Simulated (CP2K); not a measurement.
# AlClF2 (SMILES [F][Al]([F])[Cl]) at PBE0/TZV2P-MOLOPT-PBE0-GTH (core potential)

Aim: the vertical singlet–triplet gap of AlClF2 at PBE0/TZV2P-MOLOPT-PBE0-GTH (core potential), from 2 runs. 

The calculation is run with CP2K 2026.2.

### Step 1. Starting point

AlClF2 has 4 atoms, charge 0, and is taken as a singlet. As SMILES, `[F][Al]([F])[Cl]`. Geometry: relaxed at PBE0-D4/def2-TZVP.

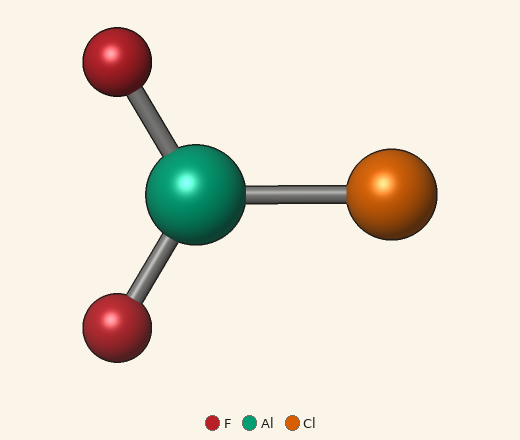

The structure, seen from a chosen angle (fluorine red, aluminium teal, chlorine orange).

### Step 2. The energy at PBE0/TZV2P-MOLOPT-PBE0-GTH (core potential)

Contents of calc.inp:

```
&GLOBAL
  PROJECT calc
  RUN_TYPE ENERGY
  PRINT_LEVEL MEDIUM
&END GLOBAL

&FORCE_EVAL
  METHOD QUICKSTEP
  &DFT
    BASIS_SET_FILE_NAME BASIS_MOLOPT_UZH
    BASIS_SET_FILE_NAME BASIS_ADMM_UZH
    POTENTIAL_FILE_NAME POTENTIAL_UZH
    CHARGE 0
    MULTIPLICITY 1
    &QS
      METHOD GPW
      EPS_DEFAULT 1.0E-10
    &END QS
    &MGRID
      CUTOFF 400
      REL_CUTOFF 50
      NGRIDS 4
    &END MGRID
    &POISSON
      PERIODIC NONE
      POISSON_SOLVER MULTIPOLE
    &END POISSON
    &SCF
      SCF_GUESS ATOMIC
      EPS_SCF 1.0E-06
      MAX_SCF 150
      ADDED_MOS 3
      &DIAGONALIZATION
        ALGORITHM STANDARD
      &END DIAGONALIZATION
      &MIXING
        METHOD DIRECT_P_MIXING
        ALPHA 0.4
      &END MIXING
    &END SCF
    &XC
      &XC_FUNCTIONAL
        &PBE
          SCALE_X 0.75
          SCALE_C 1.0
        &END PBE
      &END XC_FUNCTIONAL
      &HF
        FRACTION 0.25
        &SCREENING
          EPS_SCHWARZ 1.0E-09
          SCREEN_ON_INITIAL_P F
        &END SCREENING
        &INTERACTION_POTENTIAL
          POTENTIAL_TYPE COULOMB
        &END INTERACTION_POTENTIAL
        &MEMORY
          MAX_MEMORY 1050
        &END MEMORY
      &END HF
    &END XC
    &AUXILIARY_DENSITY_MATRIX_METHOD
      ADMM_TYPE ADMMS
      EXCH_CORRECTION_FUNC PBEX
    &END AUXILIARY_DENSITY_MATRIX_METHOD
    &PRINT
      &MOMENTS
        PERIODIC F
        REFERENCE COM
        MAX_MOMENT 1
      &END MOMENTS
      &MO ON
        ENERGIES T
        OCCUPATION_NUMBERS T
        NDIGITS 6
        &EACH
          QS_SCF 0
        &END EACH
        ADD_LAST NUMERIC
      &END MO
      &HIRSHFELD OFF
      &END HIRSHFELD
    &END PRINT
  &END DFT
  &SUBSYS
    &CELL
      ABC [angstrom] 9.3 9.6 9.2
      PERIODIC NONE
    &END CELL
    &COORD
      UNIT bohr
      F      1.8844349     1.3639287     2.1725047
      Al     0.1309202    -0.0959036     0.1012326
      F      0.5168212    -3.1252669    -0.3111623
      Cl    -2.5321952     1.8572417    -1.9625940
    &END COORD
    &TOPOLOGY
      &CENTER_COORDINATES
      &END CENTER_COORDINATES
    &END TOPOLOGY
    &KIND F
      BASIS_SET ORB TZV2P-MOLOPT-PBE0-GTH-q7
      BASIS_SET AUX_FIT admm-tzp-q7
      POTENTIAL GTH-PBE0-q7
    &END KIND
    &KIND Al
      BASIS_SET ORB TZV2P-MOLOPT-PBE0-GTH-q3
      BASIS_SET AUX_FIT admm-tzp-q3
      POTENTIAL GTH-PBE0-q3
    &END KIND
    &KIND Cl
      BASIS_SET ORB TZV2P-MOLOPT-PBE0-GTH-q7
      BASIS_SET AUX_FIT admm-tzp-q7
      POTENTIAL GTH-PBE0-q7
    &END KIND
  &END SUBSYS
&END FORCE_EVAL
```

The run is started by

```
$ OMP_NUM_THREADS=1 cp2k.psmp -i calc.inp -o calc.out
```

The program printed:

```text
CP2K| version string:                                       CP2K version 2026.2
[...]
 GLOBAL| Method name                                                        CP2K
[...]
 GLOBAL| Run type                                                         ENERGY
[...]
 DFT| Spin restricted Kohn-Sham (RKS) calculation                            RKS
 DFT| Multiplicity                                                             1
[...]
 DFT| Charge                                                                   0
[...]
 FUNCTIONAL| PBE:
 QS| Method:                                                                 GPW
[...]
 QS| Density cutoff [a.u.]:                                                200.0
[...]
 QS| Relative density cutoff [a.u.]:                                        25.0
[...]
                             - Atoms:                                          4
[...]
                             - Spherical basis functions:                    116
[...]
 Number of electrons:                                                         24
[...]
     1 P_Mix/Diag. 0.40E+00    3.2     1.00601555       -63.5824002090 -6.36E+01
[...]
    15 DIIS/Diag.  0.85E-06    2.2     0.00000074       -65.6502393266 -1.05E-10
  *** SCF run converged in    15 steps ***
[...]
  Overlap energy of the core charge distribution:               0.00000001872716
  Self energy of the core charge distribution:               -170.16078180536837
  Core Hamiltonian energy:                                     45.35300466884436
  Hartree energy:                                              72.23540858564908
  Exchange-correlation energy:                                -10.04405792095221
  Hartree-Fock Exchange energy:                                -3.03381287347544
  Total energy:                                               -65.65023932657543
[...]
                     Mulliken Population Analysis
 #  Atom  Element  Kind  Atomic population                           Net charge
       1     F        1          7.464893                             -0.464893
       2     Al       2          1.708037                              1.291963
       3     F        1          7.464182                             -0.464182
       4     Cl       3          7.362887                             -0.362887
 # Total charge                             24.000000                 -0.000000
[...]
  Dipole moment [Debye]
    X= -0.3308383E+00 Y=  0.2576589E+00 Z= -0.2613990E+00  Total=      0.4941372
 ENERGY| Total FORCE_EVAL ( QS ) energy [hartree]            -65.650239326575431
[...]
```

Wall time 35 s (1 thread of Arm Neoverse V1, shared host); peak memory 0.85 GiB.

### Step 3. The triplet at the same level

Contents of molecule.xyz:

```xyz
4

F      0.997200     0.721760     1.149640
Al     0.069280    -0.050750     0.053570
F      0.273490    -1.653820    -0.164660
Cl    -1.339980     0.982810    -1.038560
```

Contents of job.inp:

```
&GLOBAL
 PROJECT_NAME job
 RUN_TYPE ENERGY
 PRINT_LEVEL MEDIUM
&END GLOBAL
&FORCE_EVAL
 METHOD QUICKSTEP
 &DFT
  BASIS_SET_FILE_NAME BASIS_MOLOPT_UZH
  BASIS_SET_FILE_NAME BASIS_ADMM_UZH
  POTENTIAL_FILE_NAME POTENTIAL_UZH
  CHARGE 0
  MULTIPLICITY 3
  UKS T
  &QS
   METHOD GPW
   EPS_DEFAULT 1.0E-10
  &END QS
  &MGRID
   CUTOFF 400
   REL_CUTOFF 50
   NGRIDS 4
  &END MGRID
  &POISSON
   PERIODIC NONE
   POISSON_SOLVER MULTIPOLE
  &END POISSON
  &SCF
   SCF_GUESS ATOMIC
   EPS_SCF 1.0E-06
   MAX_SCF 100
   ADDED_MOS 10
   &DIAGONALIZATION
    ALGORITHM STANDARD
   &END DIAGONALIZATION
   &MIXING
    METHOD DIRECT_P_MIXING
    ALPHA 0.4
   &END MIXING
  &END SCF
  &XC
   &XC_FUNCTIONAL
    &PBE
     SCALE_X 0.75
     SCALE_C 1.0
    &END PBE
   &END XC_FUNCTIONAL
   &HF
    FRACTION 0.25
    &SCREENING
     EPS_SCHWARZ 1.0E-09
     SCREEN_ON_INITIAL_P F
    &END SCREENING
    &INTERACTION_POTENTIAL
     POTENTIAL_TYPE COULOMB
    &END INTERACTION_POTENTIAL
    &MEMORY
     MAX_MEMORY 1050
    &END MEMORY
   &END HF
  &END XC
  &AUXILIARY_DENSITY_MATRIX_METHOD
   ADMM_TYPE ADMMS
   EXCH_CORRECTION_FUNC PBEX
  &END AUXILIARY_DENSITY_MATRIX_METHOD
  &PRINT
   &MOMENTS
    PERIODIC F
    REFERENCE COM
    MAX_MOMENT 1
   &END MOMENTS
   &MO ON
    ENERGIES T
    OCCUPATION_NUMBERS T
    NDIGITS 6
    &EACH
     QS_SCF 0
    &END EACH
    ADD_LAST NUMERIC
   &END MO
   &HIRSHFELD OFF
   &END HIRSHFELD
  &END PRINT
 &END DFT
 &SUBSYS
  &CELL
   ABC [angstrom] 9.3 9.6 9.2
   PERIODIC NONE
  &END CELL
  &TOPOLOGY
   COORD_FILE_NAME molecule.xyz
   COORD_FILE_FORMAT XYZ
   &CENTER_COORDINATES
   &END CENTER_COORDINATES
  &END TOPOLOGY
  &KIND F
   BASIS_SET ORB TZV2P-MOLOPT-PBE0-GTH-q7
   BASIS_SET AUX_FIT admm-tzp-q7
   POTENTIAL GTH-PBE0-q7
  &END KIND
  &KIND Al
   BASIS_SET ORB TZV2P-MOLOPT-PBE0-GTH-q3
   BASIS_SET AUX_FIT admm-tzp-q3
   POTENTIAL GTH-PBE0-q3
  &END KIND
  &KIND Cl
   BASIS_SET ORB TZV2P-MOLOPT-PBE0-GTH-q7
   BASIS_SET AUX_FIT admm-tzp-q7
   POTENTIAL GTH-PBE0-q7
  &END KIND
 &END SUBSYS
&END FORCE_EVAL
```

The run is started by

```
$ OMP_NUM_THREADS=1 cp2k.psmp -i job.inp -o job.out
```

The program printed:

```text
CP2K| version string:                                       CP2K version 2026.2
[...]
 GLOBAL| Method name                                                        CP2K
[...]
 GLOBAL| Run type                                                         ENERGY
[...]
 DFT| Spin unrestricted (spin-polarized) Kohn-Sham calculation               UKS
 DFT| Multiplicity                                                             3
[...]
 DFT| Charge                                                                   0
[...]
 FUNCTIONAL| PBE:
 QS| Method:                                                                 GPW
[...]
 QS| Density cutoff [a.u.]:                                                200.0
[...]
 QS| Relative density cutoff [a.u.]:                                        25.0
[...]
                             - Atoms:                                          4
[...]
                             - Spherical basis functions:                    116
[...]
 Number of electrons:                                                         13
[...]
     1 P_Mix/Diag. 0.40E+00    6.5     0.46567980       -63.5443940522 -6.35E+01
[...]
    57 DIIS/Diag.  0.20E-06    5.6     0.00000009       -65.3934049349 -3.11E-12
  *** SCF run converged in    57 steps ***
[...]
  Overlap energy of the core charge distribution:               0.00000001872716
  Self energy of the core charge distribution:               -170.16078180536837
  Core Hamiltonian energy:                                     45.47201975490994
  Hartree energy:                                              72.27372827983947
  Exchange-correlation energy:                                 -9.97623002150169
  Hartree-Fock Exchange energy:                                -3.00214116147703
  Total energy:                                               -65.39340493487053
[...]
  Ideal and single determinant S**2 :                    2.000000       2.007257
[...]
                     Mulliken Population Analysis
 #  Atom  Element  Kind  Atomic population (alpha,beta) Net charge  Spin moment
       1     F        1         3.692570     3.664067    -0.356637     0.028503
       2     Al       2         1.840429     0.696333     0.463238     1.144095
       3     F        1         3.692698     3.665106    -0.357805     0.027592
       4     Cl       3         3.774303     2.974494     0.251204     0.799809
 # Total charge and spin       13.000000    11.000000    -0.000000     2.000000
[...]
  Dipole moment [Debye]
    X= -0.3064448E+01 Y=  0.2281592E+01 Z= -0.2394224E+01  Total=      4.5087486
 ENERGY| Total FORCE_EVAL ( QS ) energy [hartree]            -65.393404934870532
[...]
```

Run time: 5.3 min. Hardware: 1 thread of Arm Neoverse V1, shared host; peak memory 1.1 GiB.

### Step 4. Outcome

At PBE0/TZV2P-MOLOPT-PBE0-GTH (core potential):

```
                                        quantity         value
                           singlet: total energy  -65.65024 Eh
                          singlet: dipole moment        0.49 D
                            singlet: HOMO energy     -10.01 eV
                            singlet: LUMO energy      -1.37 eV
                          singlet: HOMO–LUMO gap       8.63 eV
                           triplet: total energy  -65.39340 Eh
                          triplet: dipole moment        4.51 D
     triplet: HOMO energy (highest over α and β)      -3.65 eV
                                   triplet: ⟨S²⟩         2.007
vertical energy of the triplet above the singlet      6.989 eV
```

**Reading.** At this shape the triplet lies 6.99 eV (674 kJ/mol) above the singlet.
